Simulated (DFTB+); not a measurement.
## Run report: Ge$_{2}$N$_{2}$H$_{6}$, single-point calculation

System: Ge$_{2}$N$_{2}$H$_{6}$ (cyclo-(H2GeNH)2).
Method: GFN1-xTB, R-SCC, dispersion built in (DFTB+ 25.1).

The geometry comes from this level: GFN2-xTB.

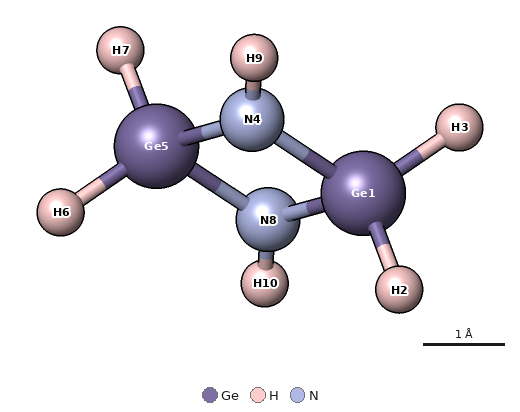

Fig. 1: The structure as given in the input (ball-and-stick view, seen at a tilt; atoms are numbered from 1 in the order of the input). Sticks mark near contacts. Bond lengths as drawn: Ge–H 1.51 to 1.52 Å, Ge–N 1.83 to 1.84 Å and H–N 1.00 to 1.01 Å.

**Input file (dftb_in.hsd)**
```
Geometry = xyzFormat {
  <<< "geo.xyz"
}
Hamiltonian = xTB {
  Method = "GFN1-xTB"
  SCCTolerance = 0.001
  Filling = Fermi {
    Temperature [Kelvin] = 300
  }
}
Options {
  WriteResultsTag = Yes
}
InputVersion = 25.1
```

**File geo.xyz**
```
10

Ge     1.347420    -0.019580    -0.026550
H      2.187400    -1.275160     0.087280
H      2.226630     1.204910    -0.176780
N      0.025410     0.062320     1.242550
Ge    -1.347350     0.025000     0.025910
H     -2.223810    -1.201810     0.173220
H     -2.190220     1.278890    -0.092470
N     -0.025220    -0.047190    -1.247270
H      0.049610     0.453940     2.167760
H     -0.049860    -0.481300    -2.153630
```

Launched with:
```bash
dftb+ > dftb.out
```

**Output**
```
|  DFTB+ development version (commit: a23bfb2)

Reading input file 'dftb_in.hsd'
Parser version: 14

--------------------------------------------------------------------------------

Processed input in HSD format written to 'dftb_pin.hsd'

Starting initialization...
--------------------------------------------------------------------------------
OpenMP threads:              1
Chosen random seed:          455052053
Current stacksize:           unlimited
Mode:                        Static calculation
Self consistent charges:     Yes
SCC-tolerance:                 0.100000E-02
Max. scc iterations:                    100
Shell resolved Hubbard:      Yes
Spin polarisation:           No
Nr. of up electrons:            12.000000
Nr. of down electrons:          12.000000
Periodic boundaries:         No
Electronic solver:           Relatively robust
Mixer:                       Broyden mixer
Mixing parameter:                  0.200000
Nr. of chrg. vec. in memory:            100
Max. SCC-cycles:                        100
tblite library version:      0.3.0
-> parametrization:          GFN1-xTB
-> repulsion:                Yes
-> dispersion:               Yes
-> halogen bonding:          Yes
-> electrostatics:           Yes
   -> isotropic:             Yes
   -> anisotropic:           No
   -> third-order:           Yes
Electronic temperature:              0.950045E-03 H      0.258520E-01 eV
Initial charges:             Set automatically (system chrg:   0.000E+00)
Included shells:            Ge:  s, p, d
                             H:  s, s2
                             N:  s, p
Extra options:
                             Mulliken analysis

--------------------------------------------------------------------------------

***  Geometry step: 0

 iSCC Total electronic   Diff electronic      SCC error
    1   -0.12186311E+02    0.00000000E+00    0.17370862E+01
    2   -0.12936667E+02   -0.12186311E+02    0.91326191E+00
    3   -0.12946490E+02   -0.75035597E+00    0.52592583E+00
    4   -0.12945074E+02   -0.98235426E-02    0.50135159E+00
    5   -0.13001902E+02    0.14165982E-02    0.12301205E+00
    6   -0.13008640E+02   -0.56827870E-01    0.73814552E-01
    7   -0.13010971E+02   -0.67387309E-02    0.37209690E-01
    8   -0.13011869E+02   -0.23305007E-02    0.85460412E-02
    9   -0.13011897E+02   -0.89829671E-03    0.47996640E-02
   10   -0.13011908E+02   -0.27906543E-04    0.19476768E-02
   11   -0.13011908E+02   -0.10480245E-04    0.14972548E-02
   12   -0.13011909E+02   -0.85987863E-06    0.83211399E-03

Total Energy:                      -12.9226107560 H         -351.6421 eV
Extrapolated to 0K:                -12.9226107560 H         -351.6421 eV
Total Mermin free energy:          -12.9226107560 H         -351.6421 eV
Force related energy:              -12.9226107560 H         -351.6421 eV

--------------------------------------------------------------------------------
--------------------------------------------------------------------------------
SCC                                    +       0.01 ( 77.3%)       0.02 ( 84.0%)
--------------------------------------------------------------------------------
Missing                                +       0.00 ( 22.7%)       0.00 ( 16.0%)
Total                                  =       0.01 (100.0%)       0.03 (100.0%)
--------------------------------------------------------------------------------
```

**File detailed.out**
```
Fermi distribution function

Calculation with static geometry

********************************************************************************
 iSCC Total electronic   Diff electronic      SCC error
   12   -0.13011909E+02   -0.85987863E-06    0.83211399E-03
********************************************************************************

 Total charge:    -0.00000000

 Atomic gross charges (e)
 Atom           Charge
    1       0.37167503
    2      -0.04831715
    3      -0.04795920
    4      -0.48423394
    5       0.37171792
    6      -0.04824493
    7      -0.04804142
    8      -0.48422302
    9       0.20919644
   10       0.20843026

Nr. of electrons (up):     24.00000000
Atom populations (up)
 Atom       Population
    1       3.62832497
    2       1.04831715
    3       1.04795920
    4       5.48423394
    5       3.62828208
    6       1.04824493
    7       1.04804142
    8       5.48422302
    9       0.79080356
   10       0.79156974

l-shell populations (up)
 Atom Sh.   l       Population
    1   1   0       1.33736320
    1   2   1       1.83149054
    1   3   2       0.45947123
    2   1   0       1.04442736
    2   2   0       0.00388979
    3   1   0       1.04403946
    3   2   0       0.00391973
    4   1   0       1.52990451
    4   2   1       3.95432942
    5   1   0       1.33743516
    5   2   1       1.83140994
    5   3   2       0.45943698
    6   1   0       1.04435675
    6   2   0       0.00388818
    7   1   0       1.04412445
    7   2   0       0.00391697
    8   1   0       1.53183915
    8   2   1       3.95238387
    9   1   0       0.77969060
    9   2   0       0.01111295
   10   1   0       0.78028343
   10   2   0       0.01128631

Orbital populations (up)
 Atom Sh.   l   m       Population  Label
    1   1   0   0       1.33736320  s
    1   2   1  -1       0.73527068  p_y
    1   2   1   0       0.52691466  p_z
    1   2   1   1       0.56930519  p_x
    1   3   2  -2       0.06113639  d_xy
    1   3   2  -1       0.03101085  d_yz
    1   3   2   0       0.13370572  d_z2
    1   3   2   1      -0.00260529  d_xz
    1   3   2   2       0.23622355  d_x2-y2
    2   1   0   0       1.04442736  s
    2   2   0   0       0.00388979  s2
    3   1   0   0       1.04403946  s
    3   2   0   0       0.00391973  s2
    4   1   0   0       1.52990451  s
    4   2   1  -1       1.56774206  p_y
    4   2   1   0       1.16286234  p_z
    4   2   1   1       1.22372502  p_x
    5   1   0   0       1.33743516  s
    5   2   1  -1       0.73523696  p_y
    5   2   1   0       0.52697797  p_z
    5   2   1   1       0.56919502  p_x
    5   3   2  -2       0.06119953  d_xy
    5   3   2  -1       0.03105771  d_yz
    5   3   2   0       0.13353501  d_z2
    5   3   2   1      -0.00264938  d_xz
    5   3   2   2       0.23629411  d_x2-y2
    6   1   0   0       1.04435675  s
    6   2   0   0       0.00388818  s2
    7   1   0   0       1.04412445  s
    7   2   0   0       0.00391697  s2
    8   1   0   0       1.53183915  s
    8   2   1  -1       1.55541323  p_y
    8   2   1   0       1.17260072  p_z
    8   2   1   1       1.22436992  p_x
    9   1   0   0       0.77969060  s
    9   2   0   0       0.01111295  s2
   10   1   0   0       0.78028343  s
   10   2   0   0       0.01128631  s2

Fermi level:                        -0.3126108494 H           -8.5066 eV
Band energy:                       -12.5371752250 H         -341.1539 eV
TS:                                  0.0000000000 H            0.0000 eV
Band free energy (E-TS):           -12.5371752250 H         -341.1539 eV
Extrapolated E(0K):                -12.5371752250 H         -341.1539 eV
Input / Output electrons (q):     24.0000000000     24.0000000000

Energy H0:                         -13.0825697719 H         -355.9948 eV
Energy SCC:                          0.0706604626 H            1.9228 eV
Total Electronic energy:           -13.0119093094 H         -354.0721 eV
Repulsive energy:                    0.0927064422 H            2.5227 eV
Halogen correction energy:           0.0000000000 H            0.0000 eV
Total energy:                      -12.9226107560 H         -351.6421 eV
Extrapolated to 0:                 -12.9226107560 H         -351.6421 eV
Total Mermin free energy:          -12.9226107560 H         -351.6421 eV
Force related energy:              -12.9226107560 H         -351.6421 eV

Non-constrained calculation

SCC converged

Dipole moment:    0.00001138   -0.04066956    0.02693526 au
Dipole moment:    0.00002892   -0.10337171    0.06846260 Debye
```

**File band.out**
```
 KPT            1  SPIN            1  KWEIGHT    1.0000000000000000
     1    -19.8254  2.00000
     2    -19.1208  2.00000
     3    -16.8955  2.00000
     4    -16.4623  2.00000
     5    -13.8874  2.00000
     6    -13.3451  2.00000
     7    -12.8015  2.00000
     8    -12.6628  2.00000
     9    -12.1696  2.00000
    10    -11.7620  2.00000
    11    -10.9026  2.00000
    12    -10.7419  2.00000
    13     -6.2712  0.00000
    14     -5.6330  0.00000
    15     -5.4660  0.00000
    16     -4.4762  0.00000
    17     -3.9914  0.00000
    18     -3.8688  0.00000
    19     -2.9773  0.00000
    20     -2.9400  0.00000
    21     -2.7395  0.00000
    22     -2.2172  0.00000
    23     -1.8183  0.00000
    24     -1.7518  0.00000
    25     -1.7347  0.00000
    26     -0.6893  0.00000
    27      0.4001  0.00000
    28      0.5803  0.00000
    29      2.2400  0.00000
    30      2.7905  0.00000
    31      2.8475  0.00000
    32      7.0032  0.00000
    33     10.6297  0.00000
    34     11.5488  0.00000
    35     11.5936  0.00000
    36     14.0012  0.00000
    37     15.8020  0.00000
    38     17.3413  0.00000
```

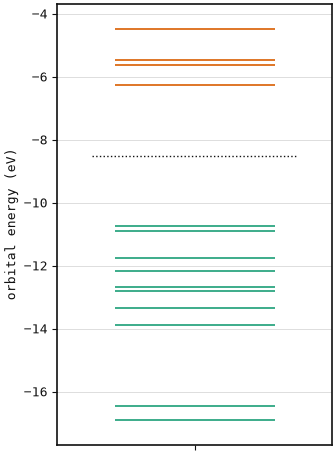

Fig. 2: Orbital energies near the frontier; the dotted line parts filled from empty levels, and levels within 0.02 eV of each other stand side by side. Highest filled −10.74 eV, lowest empty −6.27 eV, 4.47 eV apart.

**Summary**

- outcome: converged
- Mermin free energy: −12.922611 hartree
- basis functions: 38
- HOMO: −10.74 eV
- LUMO: −6.27 eV
- dipole moment: 0.12 D
- hardware: 1 thread of AMD EPYC (Zen 3), 32 GiB of memory available, shared host
- peak memory: 0.071 GiB

**Notes**

Settings chosen away from the usual ones: scf_conv. These settings are looser than, or depart from, a standard set-up, so the numbers are not reference values for this system.

The DFTB+ run behind this (10 atoms in its input) needed 0.08 s of wall time on one thread of AMD EPYC 7R43 (Zen 3). The machine was shared with other jobs, which can slow a run.
